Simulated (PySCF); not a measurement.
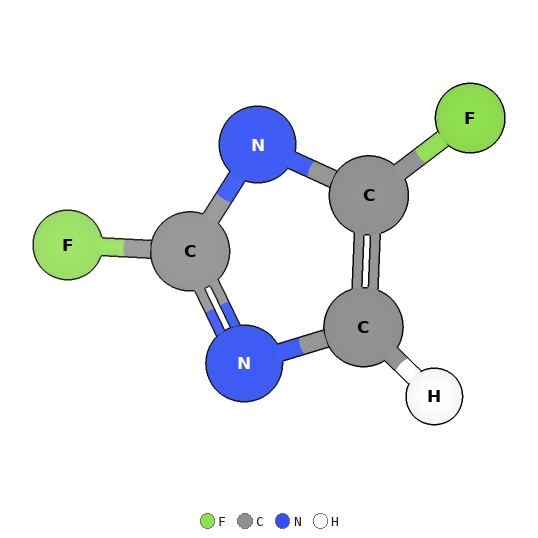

The species has charge −1 and is a spin singlet. The geometry was computed by an optimisation with GFN2-xTB. No frequency run is at hand to confirm it as a minimum. Level of theory: CAM-B3LYP/def2-SVPD, gas phase (PySCF 2.14.0).

**Estimate the HOMO energy (Kohn–Sham orbital).**

−2.34 eV.

**Estimate the mean static polarisability.**

52.0 bohr³.

Run time: the TDDFT CAM-B3LYP/def2-SVPD run behind this (8 atoms in its input) needed 17 s of wall time on one thread (processor not recorded).
